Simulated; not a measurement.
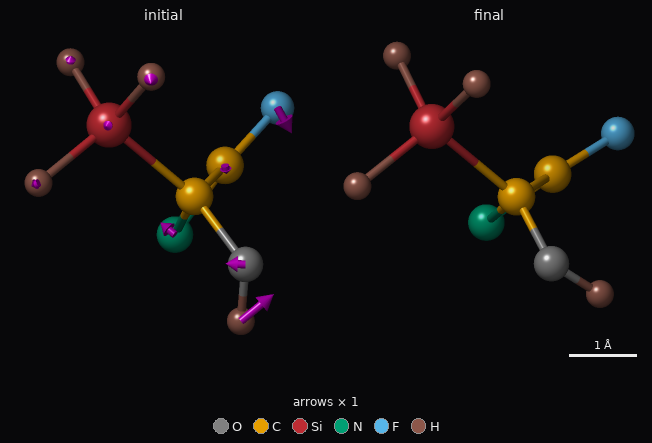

The structure of C$_{2}$H$_{4}$FNOSi (coarse preliminary run) before (left) and after (right) a relaxation, at one scale. The purple arrows give the displacements, at their true length.

The picture is a ball-and-stick view, seen from a free direction.

The start comes from a force field.

These are results of RKS PBE-D4/def2-SVP, not measurements.

The input:
```yaml
crystal:
  periodic: [false, false, false]
  atoms:
    - {symbol: O, position_ang: [1.380100, 0.330700, 1.227100]}
    - {symbol: C, position_ang: [0.346500, 0.279900, 0.171500]}
    - {symbol: Si, position_ang: [-0.701600, -1.243000, -0.076400]}
    - {symbol: N, position_ang: [0.884000, 1.105900, -1.127400]}
    - {symbol: C, position_ang: [-0.144000, 1.450200, -0.400500]}
    - {symbol: F, position_ang: [-1.017200, 2.439400, -0.304300]}
    - {symbol: H, position_ang: [2.218200, 0.615300, 0.823600]}
    - {symbol: H, position_ang: [-1.398400, -1.546800, 1.163100]}
    - {symbol: H, position_ang: [-1.661200, -1.058000, -1.111000]}
    - {symbol: H, position_ang: [0.176600, -2.424900, -0.362700]}
basis:
  gaussian: {orbitals: def2-SVP}
hamiltonian: {xc: pbe, dispersion: d4}
relax: {f_tol: 0.03, max_steps: 200}
```

Run as
```bash
dft run in.yaml --threads 4 --pin off --events-out ev --progress --plain --max-ram 10444MiB
```

Q: What changed between the two?

A: The largest move after the best rigid fit is that of H7, 0.64 Å. By element the largest moves are H 0.64 Å, F 0.45 Å, O 0.30 Å, N 0.30 Å, C 0.15 Å, Si 0.11 Å. Among the contacts that change: O1–C2 1.478 → 1.375 Å, Si3–H9 1.423 → 1.500 Å, Si3–H8 1.454 → 1.502 Å, N4–C5 1.305 → 1.257 Å. Among the angles between lasting bonds that change: O1–C2–Si3 121.1° → 111.4°, Si3–C2–C5 115.7° → 125.0°, O1–C2–N4 108.7° → 117.9°. Among other motions, torsion angles change about O1–C2 by about 65°. After 12 accepted moves (14 points after the start) the energy has fallen by 15.2 kcal/mol. Largest force component: 2.9 eV/Å at the start, 0.027 eV/Å at the end. The line search rejected the trial steps at points 6, 12 of the run, counted from 0.

The run behind this (10 atoms in its input) needed 20 s (wall time) on 4 threads of Arm Neoverse V2. The host was shared with other jobs. The program was a development build.
